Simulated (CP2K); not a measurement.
# Al2BH3BrCl (SMILES [AlH2][BH][Al]([Cl])[Br]) at AM1

Aim: the energy change on altering one bond length of Al2BH3BrCl at AM1, from 2 runs. 

The calculation is run with CP2K 2026.2.

3 further runs of the same task are left out: 3 set aside as unsound or not needed.

## (1) The structure to begin with

Al2BH3BrCl: 8 atoms, total charge 0, spin state singlet. As SMILES, `[AlH2][BH][Al]([Cl])[Br]`. Geometry: relaxed at PBE0-D4/def2-TZVP. This is one conformer, not always the lowest.

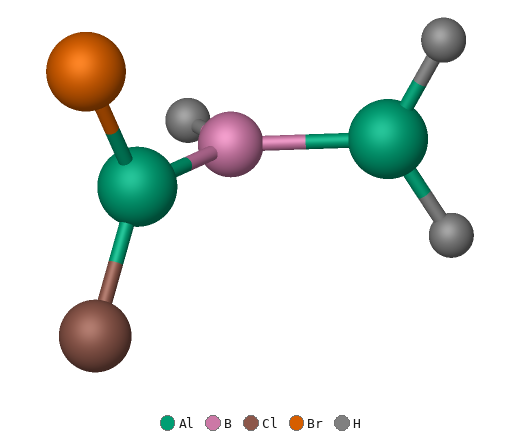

The structure, seen from a chosen angle (aluminium teal, boron pink, chlorine brown, bromine orange, hydrogen grey).

## (2) A single-point energy at AM1

The input, qs.inp:

```
&GLOBAL
 PROJECT_NAME qs
 RUN_TYPE ENERGY
 PRINT_LEVEL MEDIUM
&END GLOBAL

&FORCE_EVAL
 METHOD QUICKSTEP
 &DFT
  &QS
   METHOD AM1
   EPS_DEFAULT 1.0E-10
   &SE
    &COULOMB
     CUTOFF [angstrom] 50
     RC_RANGE [angstrom] 0
    &END COULOMB
    &EXCHANGE
     CUTOFF [angstrom] 50
     RC_RANGE [angstrom] 0
    &END EXCHANGE
   &END SE
  &END QS
  &POISSON
   PERIODIC NONE
   POISSON_SOLVER ANALYTIC
  &END POISSON
  &SCF
   SCF_GUESS ATOMIC
   EPS_SCF 1.0E-06
   MAX_SCF 30
   &OT
    MINIMIZER DIIS
    PRECONDITIONER FULL_SINGLE_INVERSE
   &END OT
   &OUTER_SCF
    EPS_SCF 1.0E-06
    MAX_SCF 10
   &END OUTER_SCF
  &END SCF
  &PRINT
   &MOMENTS
    PERIODIC F
    REFERENCE COM
    MAX_MOMENT 1
   &END MOMENTS
   &MO_CUBES
    NLUMO 1
    NHOMO -1
    WRITE_CUBE F
   &END MO_CUBES
   &HIRSHFELD OFF
   &END HIRSHFELD
  &END PRINT
 &END DFT
 &SUBSYS
  &CELL
   ABC 13.2 14.9 15.2
   PERIODIC NONE
  &END CELL
  &COORD
   Al     0.025700     1.508300     1.221100
   B      0.403200    -0.444000     0.539500
   Al    -0.189600    -1.243600    -1.300600
   Cl    -2.044900    -2.182000    -1.562100
   Br     1.129800    -1.002700    -3.114300
   H     -1.301900     1.818400     2.040400
   H      1.041600     2.682800     0.878400
   H      1.028400    -1.194300     1.241900
  &END COORD
  &TOPOLOGY
   &CENTER_COORDINATES
   &END CENTER_COORDINATES
  &END TOPOLOGY
 &END SUBSYS
&END FORCE_EVAL
```

The run is started by

```console
$ OMP_NUM_THREADS=1 cp2k.psmp -i qs.inp -o qs.out
```

What it wrote:

```text
CP2K| version string:                                       CP2K version 2026.2
[...]
 GLOBAL| Method name                                                        CP2K
[...]
 GLOBAL| Run type                                                         ENERGY
[...]
                             - Atoms:                                          8
[...]
                             - Spherical basis functions:                     23
[...]
 Number of electrons:                                                         26
[...]
     1 OT DIIS     0.80E-01    0.0     0.32045160       -30.9361819284 -3.09E+01
[...]
    17 OT DIIS     0.80E-01    0.0     0.00000074       -34.4600969372 -1.37E-10
  *** SCF run converged in    17 steps ***
  Core-core repulsion energy [eV]:                           1092.90177172997596
  Core Hamiltonian energy [eV]:                             -1496.43132168675629
  Two-electron integral energy [eV]:                        -1068.35475107343177
  Electronic energy [eV]:                                   -2030.60869722347184
  Total energy [eV]:                                         -937.70692549349599
  Atomic reference energy [eV]:                               937.23409970282955
  Heat of formation [kcal/mol]:                               -10.90362262571026
[...]
 SE_DIPOLE| Moment [Debye]         -0.47782523      -0.87398456      -2.35531969
 SE_DIPOLE| Derivative [a.u.]       0.00000000       0.00000000       0.00000000
 *** WARNING in qs_scf_post_se.F:140 :: Printing of MO cube files not ***
 *** implemented for Semi-Empirical method.                           ***
 ENERGY| Total FORCE_EVAL ( QS ) energy [hartree]            -34.460096937244352
[...]
```

Run time: 0.44 s. Hardware: 1 thread of Arm Neoverse V2, shared host.

## (3) The distorted shape at the same level

The input, qs.inp:

```
&FORCE_EVAL
   METHOD QS
   &DFT
      &QS
         METHOD AM1
         EPS_DEFAULT 1.0E-10
         &SE
            &COULOMB
               CUTOFF [angstrom] 50
               RC_RANGE [angstrom] 0
            &END COULOMB
            &EXCHANGE
               CUTOFF [angstrom] 50
               RC_RANGE [angstrom] 0
            &END EXCHANGE
         &END SE
      &END QS
      &POISSON
         PERIODIC NONE
         POISSON_SOLVER ANALYTIC
      &END POISSON
      &SCF
         SCF_GUESS ATOMIC
         EPS_SCF 1.0E-06
         MAX_SCF 30
         &OT
            MINIMIZER DIIS
            PRECONDITIONER FULL_SINGLE_INVERSE
         &END OT
         &OUTER_SCF
            EPS_SCF 1.0E-06
            MAX_SCF 10
         &END OUTER_SCF
      &END SCF
      # extra output
      &PRINT
         &MOMENTS
            PERIODIC F
            REFERENCE COM
            MAX_MOMENT 1
         &END MOMENTS
         &MO_CUBES
            NLUMO 1
            NHOMO -1
            WRITE_CUBE F
         &END MO_CUBES
         &HIRSHFELD OFF
         &END HIRSHFELD
      &END PRINT
   &END DFT
   &SUBSYS
      # vacuum box
      &CELL
         ABC 13.4 15.3 15.2
         PERIODIC NONE
      &END CELL
      &COORD
         Al    -0.329891     1.097195     1.341054
         B      0.047609    -0.855105     0.659454
         Al    -0.545191    -1.654705    -1.180646
         Cl    -2.400491    -2.593105    -1.442146
         Br     0.774209    -1.413805    -2.994346
         H     -1.657491     1.407295     2.160354
         H      1.041600     2.682800     0.878400
         H      0.672809    -1.605405     1.361854
      &END COORD
      &TOPOLOGY
         &CENTER_COORDINATES
         &END CENTER_COORDINATES
      &END TOPOLOGY
   &END SUBSYS
&END FORCE_EVAL

&GLOBAL
   PROJECT_NAME qs
   RUN_TYPE ENERGY
   PRINT_LEVEL MEDIUM
&END GLOBAL
```

The run is started by

```console
$ OMP_NUM_THREADS=1 cp2k.psmp -i qs.inp -o qs.out
```

What it wrote:

```text
CP2K| version string:                                       CP2K version 2026.2
[...]
 GLOBAL| Method name                                                        CP2K
[...]
 GLOBAL| Run type                                                         ENERGY
[...]
                             - Atoms:                                          8
[...]
                             - Spherical basis functions:                     23
[...]
 Number of electrons:                                                         26
[...]
     1 OT DIIS     0.80E-01    0.0     0.32064571       -30.9495867660 -3.09E+01
[...]
    19 OT DIIS     0.80E-01    0.0     0.00000065       -34.3889822902 -6.10E-11
  *** SCF run converged in    19 steps ***
  Core-core repulsion energy [eV]:                           1083.91427849662796
  Core Hamiltonian energy [eV]:                             -1494.88167941145730
  Two-electron integral energy [eV]:                        -1049.60879323773224
  Electronic energy [eV]:                                   -2019.68607603032365
  Total energy [eV]:                                         -935.77179753369546
  Atomic reference energy [eV]:                               937.23409970282955
  Heat of formation [kcal/mol]:                                33.72149178775422
[...]
 SE_DIPOLE| Moment [Debye]         -0.48110734      -0.90675680      -2.33887960
 SE_DIPOLE| Derivative [a.u.]       0.00000000       0.00000000       0.00000000
 *** WARNING in qs_scf_post_se.F:140 :: Printing of MO cube files not ***
 *** implemented for Semi-Empirical method.                           ***
 ENERGY| Total FORCE_EVAL ( QS ) energy [hartree]            -34.388982290153947
[...]
```

It took 0.46 s on 1 thread of Arm Neoverse V2, shared host.

## (4) Outcome

At AM1:

| quantity | value |
| --- | --- |
| first shape: total energy | -34.46010 Eh |
| first shape: dipole moment | 2.56 D |
| first shape: heat of formation | -10.9 kcal/mol |
| distorted shape: total energy | -34.38898 Eh |
| distorted shape: dipole moment | 2.55 D |
| distorted shape: heat of formation | 33.7 kcal/mol |
| energy change with the Al1–H7 bond stretched from 1.590 to 2.147 Å | 1.935 eV |

What this shows: With the Al1–H7 bond stretched from 1.590 to 2.147 Å the energy rises by 1.94 eV (187 kJ/mol). The first shape isn't relaxed at this level, so the change isn't measured from a minimum.
